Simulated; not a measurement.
# Lu3NbF: one candidate of a structure search, part 2 of 2

Where does this trial cell of Lu3NbF go when cell and atoms are let free?

DFT PBE, scalar-relativistic, plane waves, PAW.

### Step 4. Relaxation on the finer mesh

The end of the coarse run is made exact in the group found at a tolerance of 0.06 Å and reduced to its primitive cell.

Input file input.yaml:

```yaml
crystal:
  lattice:
    - [4.7456374114, 0.0, 0.0]
    - [0.0, 4.7456374114, 0.0]
    - [0.0, 0.0, 4.7323518863]
  atoms:
    - { symbol: Lu, position: [0.5, 0.5, 0.0536606834] }
    - { symbol: Lu, position: [0.0, 0.5, 0.557868584] }
    - { symbol: Lu, position: [0.5, 0.0, 0.557868584] }
    - { symbol: Nb, position: [0.0, 0.0, 0.0485859708] }
    - { symbol: F, position: [0.5, 0.5, 0.5499161778] }
basis:
  ecutwfc: 420
kpoints:
  mp_grid: { grid: [8, 8, 8] }
hamiltonian:
  xc: pbe
scf:
  occupations: { method: gaussian, width: 0.1 }
output:
  forces: true
  stress: true
  eigenvalues: true
  write_density: true
  write_potential: true
  elf: true
  volumetric_format: npy
relax:
  adjacent_minimum: "off"
  f_tol: 0.01
  max_steps: 80
  cell: { stress_tol: 0.05 }
```

On the command line:

```bash
> dft run input.yaml --threads 1 --pin off --max-ram 2560MiB --backend cpu --events-out ev --progress --plain --runs-dir out
```

The program printed:

```text
Warning: RAYON_NUM_THREADS=1 ignored (pool sized by the plan → 1); use --threads N
Engine: dft, x86_64-unknown-linux-gnu
Pseudopotentials: kind: paw
Pseudopotential: Lu, paw, valence charge 25, recommended cutoff 420 eV (normal), Lu.paw
Pseudopotential: Nb, paw, valence charge 13, recommended cutoff 420 eV (normal), Nb.paw
Pseudopotential: F, paw, valence charge 7, recommended cutoff 420 eV (normal), F.paw
Functional definition: PBE
  parameter kappa = 0.804
  parameter beta = 0.06672455060314922
  exchange = pbe_x(kappa = kappa, mu = beta*pi^2/3)
  correlation = pbe_c(beta = beta)
Crystal: 5 atoms, lattice volume = 106.578 Å³
Basis set: ecut = 420 eV, 2103 PW (Γ), exchange–correlation on 64×64×64 points (8 copies of the dense FFT grid, shifted against one another)
Bands: 57, of which v1, the nominal top of the filled ones, is band 48 counted from 1 (47 counted from 0)
Symmetry: 8 space group operations
Space group: P4mm (ITA 99), of the structure as read, at distance tolerance 4.7e-5 Å
k-points: 75 of 512 (time reversal used)
Non-local potential: Lu, projectors of the file, l = 0: 3, l = 1: 2, l = 2: 2, l = 3: 3
Non-local potential: Nb, projectors of the file, l = 0: 3, l = 1: 2, l = 2: 2, l = 3: 1
Non-local potential: F, projectors of the file, l = 0: 2, l = 1: 2, l = 2: 1
PAW form: soft (Blöchl's): semilocal exchange-correlation on the pseudo side does not see the compensation charge
PAW one-centre angular grid: Lu, 590 points (default); XC on 64 Gauss nodes
PAW one-centre angular grid: Nb, 590 points (default); XC on 64 Gauss nodes
PAW one-centre angular grid: F, 110 points (default); XC on 64 Gauss nodes
Initial density: superposition of atomic densities (neutral atoms: chi_scale 0, normalization atom), corrected by the library's trained network
Initial wavefunctions: pseudopotential atomic-orbital guess
Functional: x = pbe(κ = 0.804, μ = 0.2195149727645171), c = pbe(β = 0.06672455060314922)
SCF iter   1: F=—  HF=-49558.503457 eV  |F-HF|=—  |Δ(HF+E_count)|=         —  Δρ=9.79e-3  dr2=3.25e-1  ethr=1.77e-3  ⟨swp⟩=6.3  Hψ=18134  notcnv=0
preconditioner: auto → Kerker (q_TF=auto, 2.677 Å⁻¹)  [metal: Δε(μ)=0.016 eV  Ē_g=13.633 eV  σ=0.100 eV  W_gap=0.09  n_scr=32 (ndim 8)  ℏωp=33.5 eV  f_vac=0.000  D(μ)=4.18/eV (n_scr^D=32)]
SCF iter   2: F=—  HF=-49558.471026 eV  |F-HF|=—  |Δ(HF+E_count)|=   3.24e-2  Δρ=5.07e-3  dr2=1.09e-1  ethr=3.42e-4  ⟨swp⟩=2.7  Hψ=8954  notcnv=0  defer=45
SCF iter   3: F=—  HF=-49558.456895 eV  |F-HF|=—  |Δ(HF+E_count)|=   1.41e-2  Δρ=1.71e-3  dr2=5.34e-3  ethr=1.15e-4  ⟨swp⟩=2.3  Hψ=6426  notcnv=0  defer=45
SCF iter   4: F=—  HF=-49558.456509 eV  |F-HF|=—  |Δ(HF+E_count)|=   3.86e-4  Δρ=1.57e-3  dr2=2.84e-3  ethr=5.62e-6  ⟨swp⟩=3.0  Hψ=9557  notcnv=0  defer=51
SCF iter   5: F=—  HF=-49558.454584 eV  |F-HF|=—  |Δ(HF+E_count)|=   1.92e-3  Δρ=6.85e-4  dr2=6.67e-4  ethr=2.99e-6  ⟨swp⟩=3.0  Hψ=10878  notcnv=0  defer=148
SCF iter   6: F=—  HF=-49558.454361 eV  |F-HF|=—  |Δ(HF+E_count)|=   2.24e-4  Δρ=2.23e-4  dr2=9.07e-5  ethr=7.02e-7  ⟨swp⟩=2.0  Hψ=6463  notcnv=0  defer=148
SCF iter   7: F=—  HF=-49558.454325 eV  |F-HF|=—  |Δ(HF+E_count)|=   3.62e-5  Δρ=6.34e-5  dr2=3.27e-6  ethr=9.55e-8  ⟨swp⟩=2.4  Hψ=8439  notcnv=0  defer=148
SCF iter   8: F=—  HF=-49558.454864 eV  |F-HF|=—  |Δ(HF+E_count)|=   5.40e-4  Δρ=3.13e-5  dr2=5.01e-7  ethr=3.44e-9  ⟨swp⟩=3.0  Hψ=10958  notcnv=0  defer=148
SCF iter   9: F=—  HF=-49558.454864 eV  |F-HF|=—  |Δ(HF+E_count)|=   6.07e-8  Δρ=1.61e-5  dr2=1.20e-7  ethr=1.05e-10  ⟨swp⟩=20.9  Hψ=54595  notcnv=0
SCF iter  10: F=-49558.454864 eV  HF=-49558.454864 eV  |F-HF|=2.73e-8  |Δ(HF+E_count)|=   3.58e-8  Δρ=9.13e-6  dr2=3.99e-8  ethr=1.05e-10  ⟨swp⟩=12.1  Hψ=45365  notcnv=0
SCF 1 converged in 10 iterations: F = -49558.454864 eV  dr2 = 3.99e-8
relax step   1: F+E_penalty+E_count = -49558.45486446 eV  Δ(F+E_penalty+E_count) = +0.000e0 eV  max|allowed force component| = 2.751e-2 eV/Å  Δτ_max = 0.0000 Å  P = +0.031 GPa  Ω = 106.578 Å³  (10 SCF iters, dr2 threshold 1.00e-7 eV, accepted)
Crystal: 5 atoms, lattice volume = 106.637 Å³
Initial density: handed on by an earlier stage of this run
Initial wavefunctions: those handed on with the density
iter 1 solved again at ethr=4.22e-7 eV; its pass at ethr=3.10e-3 eV (dr2=4.01e-4 eV) is discarded
SCF iter   1: F=—  HF=-49558.454551 eV  |F-HF|=—  |Δ(HF+E_count)|=         —  Δρ=6.70e-4  dr2=4.02e-4  ethr=4.22e-7  ⟨swp⟩=3.0  Hψ=23835  notcnv=0
preconditioner: auto → Kerker (q_TF=auto, 2.676 Å⁻¹)  [metal: Δε(μ)=0.014 eV  Ē_g=13.694 eV  σ=0.100 eV  W_gap=0.08  n_scr=32 (ndim 8)  ℏωp=33.5 eV  f_vac=0.000  D(μ)=4.91/eV (n_scr^D=32)]
SCF iter   2: F=—  HF=-49558.454470 eV  |F-HF|=—  |Δ(HF+E_count)|=   8.09e-5  Δρ=3.80e-4  dr2=1.40e-4  ethr=4.22e-7  ⟨swp⟩=2.0  Hψ=4876  notcnv=0
SCF iter   3: F=—  HF=-49558.454437 eV  |F-HF|=—  |Δ(HF+E_count)|=   3.34e-5  Δρ=1.29e-4  dr2=1.09e-5  ethr=1.47e-7  ⟨swp⟩=2.2  Hψ=7696  notcnv=0
SCF iter   4: F=—  HF=-49558.454942 eV  |F-HF|=—  |Δ(HF+E_count)|=   5.05e-4  Δρ=8.64e-5  dr2=6.22e-6  ethr=1.15e-8  ⟨swp⟩=3.0  Hψ=10997  notcnv=0
SCF iter   5: F=—  HF=-49558.454935 eV  |F-HF|=—  |Δ(HF+E_count)|=   7.07e-6  Δρ=5.66e-5  dr2=2.01e-6  ethr=6.55e-9  ⟨swp⟩=3.0  Hψ=9609  notcnv=0
SCF iter   6: F=—  HF=-49558.454935 eV  |F-HF|=—  |Δ(HF+E_count)|=   3.17e-7  Δρ=1.83e-5  dr2=2.31e-7  ethr=2.12e-9  ⟨swp⟩=2.2  Hψ=7435  notcnv=0
SCF iter   7: F=-49558.454935 eV  HF=-49558.454935 eV  |F-HF|=2.34e-8  |Δ(HF+E_count)|=   1.61e-8  Δρ=8.77e-6  dr2=4.55e-8  ethr=1.01e-10  ⟨swp⟩=15.0  Hψ=47923  notcnv=0
SCF 2 converged in 7 iterations: F = -49558.454935 eV  dr2 = 4.55e-8
  Residual-converged pass: ⟨swp⟩=1.1  Hψ=4580  notcnv=0  max |occ|·‖R‖ = 7.1e-9 eV (tolerance 1.0e-8 eV)  dr2=4.55e-8  dr2_onsite=2.47e-8  max |Δocc| = 1.2e-11
relax step   2: F+E_penalty+E_count = -49558.45493460 eV  Δ(F+E_penalty+E_count) = -7.014e-5 eV  max|allowed force component| = 3.084e-2 eV/Å  Δτ_max = 0.0075 Å  P = -0.018 GPa  Ω = 106.637 Å³  energy of the carried Pulay correction = -5.536e-5 eV  (7 SCF iters, dr2 threshold 9.58e-8 eV, accepted)
Crystal: 5 atoms, lattice volume = 106.630 Å³
iter 1 solved again at ethr=7.24e-7 eV; its pass at ethr=3.10e-3 eV (dr2=6.88e-4 eV) is discarded
SCF iter   1: F=—  HF=-49558.454753 eV  |F-HF|=—  |Δ(HF+E_count)|=         —  Δρ=5.35e-4  dr2=6.90e-4  ethr=7.24e-7  ⟨swp⟩=2.1  Hψ=19562  notcnv=0
SCF iter   2: F=—  HF=-49558.454637 eV  |F-HF|=—  |Δ(HF+E_count)|=   1.16e-4  Δρ=3.23e-4  dr2=2.95e-4  ethr=7.24e-7  ⟨swp⟩=1.0  Hψ=4275  notcnv=0
SCF iter   3: F=—  HF=-49558.454586 eV  |F-HF|=—  |Δ(HF+E_count)|=   5.11e-5  Δρ=1.83e-4  dr2=2.56e-5  ethr=3.10e-7  ⟨swp⟩=2.1  Hψ=7232  notcnv=0
SCF iter   4: F=—  HF=-49558.455118 eV  |F-HF|=—  |Δ(HF+E_count)|=   5.32e-4  Δρ=1.17e-4  dr2=2.08e-5  ethr=2.69e-8  ⟨swp⟩=3.0  Hψ=10245  notcnv=0
SCF iter   5: F=—  HF=-49558.455116 eV  |F-HF|=—  |Δ(HF+E_count)|=   2.45e-6  Δρ=8.62e-5  dr2=1.09e-5  ethr=2.19e-8  ⟨swp⟩=2.3  Hψ=6828  notcnv=0
SCF iter   6: F=—  HF=-49558.455114 eV  |F-HF|=—  |Δ(HF+E_count)|=   1.96e-6  Δρ=3.97e-5  dr2=2.35e-6  ethr=1.15e-8  ⟨swp⟩=2.6  Hψ=7188  notcnv=0
SCF iter   7: F=-49558.455113 eV  HF=-49558.455113 eV  |F-HF|=3.57e-8  |Δ(HF+E_count)|=   5.21e-7  Δρ=4.76e-6  dr2=4.33e-8  ethr=6.26e-11  ⟨swp⟩=13.5  Hψ=50445  notcnv=0
SCF 3 converged in 7 iterations: F = -49558.455113 eV  dr2 = 4.33e-8
relax step   3: F+E_penalty+E_count = -49558.45511299 eV  Δ(F+E_penalty+E_count) = -1.784e-4 eV  max|allowed force component| = 2.511e-2 eV/Å  Δτ_max = 0.0028 Å  P = -0.014 GPa  Ω = 106.630 Å³  energy of the carried Pulay correction = -4.906e-5 eV  (7 SCF iters, dr2 threshold 5.94e-8 eV, accepted)
[... 15 lines left out ...]
relax step   4: F+E_penalty+E_count = -49558.45554371 eV  Δ(F+E_penalty+E_count) = -4.307e-4 eV  max|allowed force component| = 2.600e-3 eV/Å  Δτ_max = 0.0157 Å  P = -0.007 GPa  Ω = 106.586 Å³  energy of the carried Pulay correction = -8.104e-6 eV  (10 SCF iters, dr2 threshold 3.94e-8 eV, accepted)
Initial wavefunctions: pseudopotential atomic-orbital guess (no wavefunctions were taken with the density)
iter 1 solved again at ethr=2.38e-8 eV; its pass at ethr=3.10e-3 eV (dr2=2.27e-5 eV) is discarded
SCF iter   1: F=—  HF=-49558.454859 eV  |F-HF|=—  |Δ(HF+E_count)|=         —  Δρ=7.75e-5  dr2=4.97e-7  ethr=2.38e-8  ⟨swp⟩=5.9  Hψ=39096  notcnv=0
preconditioner: auto → Kerker (q_TF=auto, 2.676 Å⁻¹)  [metal: Δε(μ)=0.016 eV  Ē_g=13.695 eV  σ=0.100 eV  W_gap=0.09  n_scr=32 (ndim 8)  ℏωp=33.5 eV  f_vac=0.000  D(μ)=4.92/eV (n_scr^D=32)]
SCF iter   2: F=—  HF=-49558.455550 eV  |F-HF|=—  |Δ(HF+E_count)|=   6.91e-4  Δρ=4.05e-5  dr2=1.70e-7  ethr=5.23e-10  ⟨swp⟩=3.4  Hψ=11374  notcnv=0
SCF iter   3: F=—  HF=-49558.455553 eV  |F-HF|=—  |Δ(HF+E_count)|=   2.96e-6  Δρ=2.70e-5  dr2=5.17e-8  ethr=1.79e-10  ⟨swp⟩=2.0  Hψ=6665  notcnv=0
SCF iter   4: F=—  HF=-49558.455556 eV  |F-HF|=—  |Δ(HF+E_count)|=   2.61e-6  Δρ=6.04e-6  dr2=6.36e-9  ethr=5.45e-11  ⟨swp⟩=2.7  Hψ=7652  notcnv=0
SCF iter   5: F=—  HF=-49558.455556 eV  |F-HF|=—  |Δ(HF+E_count)|=   9.62e-8  Δρ=1.84e-6  dr2=8.36e-10  ethr=6.70e-12  ⟨swp⟩=3.0  Hψ=10027  notcnv=0
SCF iter   6: F=—  HF=-49558.455556 eV  |F-HF|=—  |Δ(HF+E_count)|=   6.28e-9  Δρ=3.52e-7  dr2=5.50e-11  ethr=1.00e-12  ⟨swp⟩=2.7  Hψ=8352  notcnv=0
SCF iter   7: F=—  HF=-49558.455556 eV  |F-HF|=—  |Δ(HF+E_count)|=  1.60e-10  Δρ=1.46e-7  dr2=1.84e-11  ethr=1.00e-12  ⟨swp⟩=9.6  Hψ=31458  notcnv=0
SCF iter   8: F=-49558.455556 eV  HF=-49558.455556 eV  |F-HF|=0.00e0  |Δ(HF+E_count)|=  2.91e-11  Δρ=7.30e-8  dr2=6.08e-12  ethr=1.00e-12  ⟨swp⟩=8.5  Hψ=28733  notcnv=0
SCF 5 converged in 8 iterations: F = -49558.455556 eV  dr2 = 6.08e-12
relax step   5: F+E_penalty+E_count = -49558.45555587 eV  Δ(F+E_penalty+E_count) = -1.216e-5 eV  max|allowed force component| = 2.540e-3 eV/Å  Δτ_max = 0.0000 Å  P = -0.007 GPa  Ω = 106.586 Å³  stress off target by 1.61e-2 GPa  SCF on the basis re-selected at this cell (its energy is not comparable with the rows above)  (8 SCF iters)
basis re-selected at this cell: Δ(F+E_penalty+E_count) = -1.216e-5 eV, ΔP = -0.000 GPa vs the last step (what re-selecting the basis moved, of the pressure what is left beyond the Pulay correction that the steps carried, after the strain that the cell walked since its last selection, with what the two solves' SCF thresholds leave and, on support functions, any second-order correction that the steps lacked; it is no measure of the basis error at this ecutwfc). This SCF's stress stands 1.61e-2 GPa from its target on what of the cell is left free (relax.cell.stress_tol is 5.00e-2 GPa) and its largest allowed force component is 2.54e-3 eV/Å (relax.f_tol is 1.00e-2 eV/Å): within both
SCF converged after 8 iterations
Free energy (F): -49558.455556 eV
Harris-Foulkes:  -49558.455556 eV  (|F-HF|=0.00e0)
Internal energy: -49558.430955 eV  (E = F + TS)
E sigma→0 (E₀):  -49558.443255 eV
Entropy (-TS):   -0.024601 eV (-4.920 meV/atom)
Fermi energy:    15.176975 eV
--- Per-component energies (eV) ---
  E_band       = -18.622375
  E_kinetic    = 1856.355894
  E_local      = -21604.492061  (includes V_loc(G=0)·N_el)
  E_nonlocal   = 1924.599568
  E_hartree    = 9005.894711
  E_xc         = -908.955530
  E_vxc        = -1088.942844  (∫ρ·V_xc dr)
  E_paw        = -25397.507642  (= ΣΔE_a)
  E_vpaw       = 882.065293  (= ΣTr[D̂ρ^β])
  E_aug_tail   = 0.002277  (compensation charges beyond the density's cutoff)
  E_ewald      = -14434.328172
  E_smearing   = -0.024601  (= −TS)
  E_closure    = -0.000000  (closes the sum)
  Σ components = -49558.455556   (vs F -49558.455556, Δ=0.00e0)
--- Forces (eV/Å), atoms counted from 1 ---
  atom   1  Lu     0.00000000     0.00000000    -0.00100340
  atom   2  Lu     0.00000000     0.00000000    -0.00141316
  atom   3  Lu     0.00000000     0.00000000    -0.00141316
  atom   4  Nb     0.00000000     0.00000000     0.00129798
  atom   5  F     -0.00000000     0.00000000     0.00254171
  max |Σ_I F_I| component: 9.98e-6 eV/Å
--- Stress (GPa, compression-positive) ---
       -0.003039       0.000000      -0.000000
        0.000000      -0.003039       0.000000
       -0.000000       0.000000      -0.016127
  P = ⅓ Tr σ = -0.0074 GPa (-0.074 kbar)
--- Band table (eV; the first three rows and the last of 75) ---
  k-point 0: bands = ["-41.1109", "-41.0629", "-41.0628", "-39.4583", "-15.4976", "-15.4976", "-15.4976", "-12.9136", "-12.2278", "-12.2278", "-12.2273", "-11.6253", "-11.6253", "-11.6253", "-11.5911", "-11.5910", "-11.5910", "5.8604", "5.8607", "5.8607", "9.6913", "10.1017", "10.1156", "10.1156", "10.1156", "10.1200", "10.1200", "10.1201", "10.1728", "10.1728", "10.1728", "10.2010", "10.2011", "10.2063", "10.2064", "10.2064", "10.2149", "10.2150", "10.2150", "10.2518", "10.2519", "10.2519", "12.8699", "12.8703", "13.6273", "13.6273", "13.6277", "16.4999", "16.5019", "16.5019", "16.5143", "17.9572", "17.9605", "17.9605", "18.5634", "18.5653", "20.3621"]
  k-point 1: bands = ["-41.1093", "-41.0644", "-41.0629", "-39.4583", "-15.4974", "-15.4972", "-15.4972", "-13.0620", "-12.2215", "-12.2215", "-12.0664", "-11.6286", "-11.6286", "-11.6265", "-11.5953", "-11.5953", "-11.5823", "5.7338", "5.8528", "5.8528", "9.8518", "10.1038", "10.1156", "10.1156", "10.1186", "10.1200", "10.1200", "10.1211", "10.1706", "10.1707", "10.1707", "10.1962", "10.2005", "10.2009", "10.2065", "10.2065", "10.2078", "10.2119", "10.2119", "10.2495", "10.2499", "10.2499", "12.9091", "12.9970", "13.7089", "13.7401", "13.7401", "16.3425", "16.4650", "16.5358", "16.5358", "17.6662", "17.7387", "17.7387", "18.4994", "18.5947", "20.2769"]
  k-point 2: bands = ["-41.1047", "-41.0688", "-41.0629", "-39.4584", "-15.4968", "-15.4961", "-15.4961", "-13.2961", "-12.2058", "-12.2058", "-11.8324", "-11.6396", "-11.6396", "-11.6294", "-11.6035", "-11.6035", "-11.5303", "5.4419", "5.8340", "5.8340", "10.0940", "10.1097", "10.1158", "10.1158", "10.1196", "10.1196", "10.1243", "10.1641", "10.1643", "10.1643", "10.1748", "10.1838", "10.2009", "10.2010", "10.2010", "10.2015", "10.2132", "10.2132", "10.2444", "10.2444", "10.2445", "10.3402", "12.9118", "13.3408", "13.9467", "14.0632", "14.0632", "15.9304", "16.1358", "16.4105", "16.4105", "17.4135", "17.5243", "17.5243", "18.2088", "18.6457", "19.8923"]
  k-point 74: bands = ["-41.0784", "-41.0784", "-41.0782", "-39.4585", "-15.5035", "-15.5035", "-15.5035", "-14.2421", "-11.8756", "-11.8756", "-11.8505", "-11.8500", "-11.8500", "-11.4753", "-11.4753", "-11.4753", "-10.7720", "4.9120", "4.9120", "4.9129", "10.0632", "10.0633", "10.0633", "10.0970", "10.1075", "10.1076", "10.1537", "10.1537", "10.1584", "10.1584", "10.1585", "10.1705", "10.1706", "10.1706", "10.2193", "10.2194", "10.2194", "10.2277", "10.2437", "10.2438", "10.2438", "12.8229", "13.0572", "13.0572", "13.0577", "15.7634", "15.7634", "15.7634", "15.8991", "15.9006", "17.1586", "17.1586", "17.1607", "17.8860", "17.8874", "17.8874", "19.1326"]
--- Relaxed structure (4 steps of the walk, 4 accepted, 1 SCFs on fresh bases) ---
  F+E_penalty+E_count = -49558.45555587 eV   max|allowed force component| = 2.540e-3 eV/Å   (the final SCF, on the basis selected at the relaxed cell)
  cell:  # Å, volume = 106.5864 Å³
    - [4.740980724853535, 6.02415792156271e-36, -3.0843688558401077e-33]
    - [6.02415792156271e-36, 4.740980724853535, 0.0]
    - [-3.0757340916768184e-33, 0.0, 4.742040370377615]
  atoms:
    - { symbol: Lu, position: [0.5, 0.5, 0.05353855630469886] }
    - { symbol: Lu, position: [3.551027091304242e-35, 0.5, 0.5542134242958822] }
    - { symbol: Lu, position: [0.5, 8.352389719038111e-53, 0.5542134242958822] }
    - { symbol: Nb, position: [2.536447922360179e-36, -1.608611746708759e-86, 0.05290597307370631] }
    - { symbol: F, position: [0.5, 0.5, 0.5530286220298302] }
```

Wall time 11 min (1 thread of Intel Xeon at 2.50GHz (Skylake/Cascade Lake), shared host); peak memory 0.63 GiB.

The steps of the relaxation:

```csv
step,E - E(step 1) (eV/cell),largest force component (eV/Å),pressure (GPa),volume (Å³)
1,0.0000,0.0275,0.03,106.58
2,-0.0001,0.0308,-0.02,106.64
3,-0.0002,0.0251,-0.01,106.63
4,-0.0007,0.0026,-0.01,106.59
5,-0.0007,0.0025,-0.01,106.59
```

Step 1 is the start. Step 5 repeats the geometry before it on a plane-wave basis chosen anew for that cell, so its energy need not be comparable with the rows above.

|  | before | after | change |
| --- | --- | --- | --- |
| a (Å) | 4.746 | 4.741 | -0.1 % |
| b (Å) | 4.746 | 4.741 | -0.1 % |
| c (Å) | 4.732 | 4.742 | +0.2 % |
| volume (Å³/atom) | 21.32 | 21.32 | 0.0 % |
| shortest distance (Å) | 2.348 | 2.369 | +0.9 % |
| space group (0.01 Å) | P4mm | P4mm | same |

The run keeps the 8 symmetry operations of the start, so it could not have lowered the symmetry.

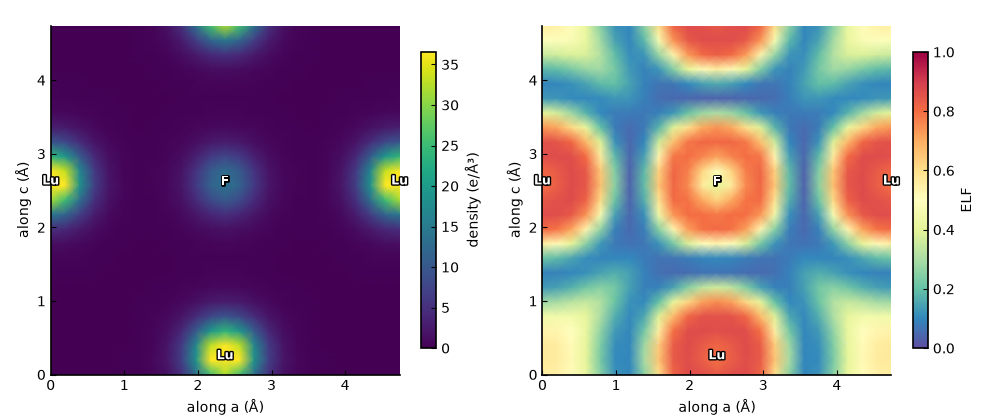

Density (left) and ELF (right) in a lattice plane of the grid's cell (edges 4.74 and 4.74 Å, at 0.500 of the third edge), which holds Lu and F. Only atoms in the plane are labelled; the density scale stops at 36.54 e/Å³. Both are smooth fields of the valence electrons: close to the nuclei they are not physical.

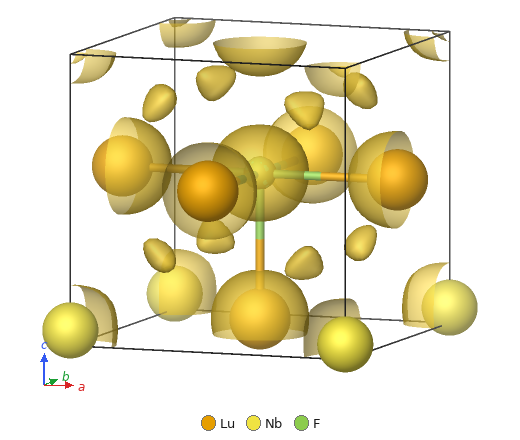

Surface of ELF = 0.65, drawn in one cell.

The highest ELF values outside the cores: 0.81 in the shell around F, 0.6 Å from F; 0.71 between the atoms, 2.0 Å from Nb.

### Step 5. Outcome

What follows sums up all 2 parts. Changes of volume or cell count from the first structure of part 1.

```
                                                              quantity                                                                      value
                                symmetry at the end (tolerance 0.05 Å)                                                space group Pm-3m (No. 221)
                                                     conventional cell  a = 4.741 Å, b = 4.741 Å, c = 4.741 Å, α = 90.00°, β = 90.00°, γ = 90.00°
                                                                volume                                                              21.32 Å³/atom
energy over the elements (uncorrected; H, N, O, F and Cl as molecules)                                                              -0.66 eV/atom
                                                       gap on the mesh                                                               none (metal)
```

In words: The symmetry goes from space group P4mm (No. 99) to space group Pm-3m (No. 221) (read at 0.05 Å; 0.001 Å gives P4mm (No. 99)), and the volume per atom grows by 13.9 % from the first guess. A negative formation energy is needed for stability but isn't enough; other structures and compounds were not set against it here. No finished test with a distortion of lower symmetry is shown, so the end may be a saddle point. Spin-orbit coupling is left out for Lu. Some metallic runs here have no spin polarisation while others do; where cell and settings agree, the difference is what magnetism gains. Other magnetic orders were not searched.
